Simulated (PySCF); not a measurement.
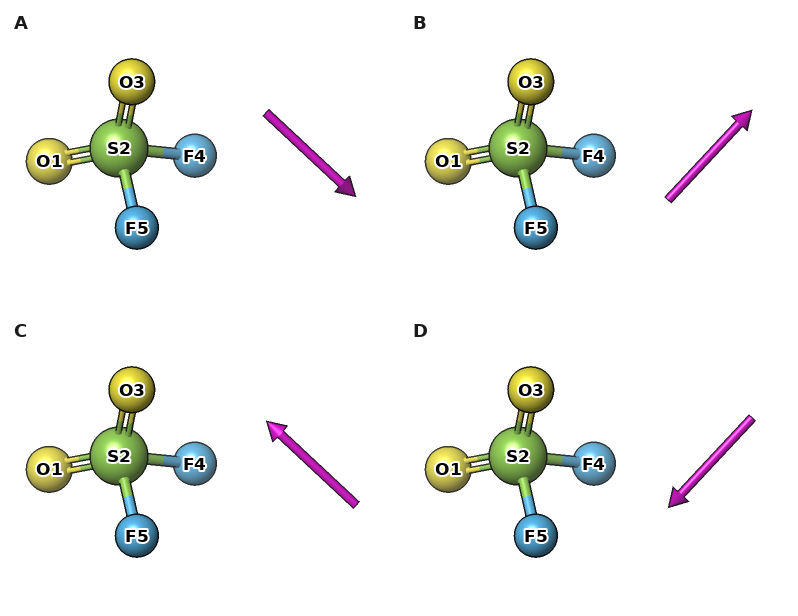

The same molecule four times, each with an arrow. The computed structure is the end point of a PBE0-D3(BJ)/def2-SVP optimisation. No frequency run is at hand to confirm it as a minimum. Method: PBE0/6-31G*, gas phase (PySCF 2.14.0).

Which arrow points along the dipole moment, from the negative to the positive end?

A. The dipole moment is 0.93 D; it points from the side of O1, O3 to the side of F4, F5 (the outermost atoms at the two ends).

Time and hardware: the TDDFT PBE0/6-31G* run behind this (5 atoms in its input) took 3.9 s of wall time on one thread (processor not recorded).
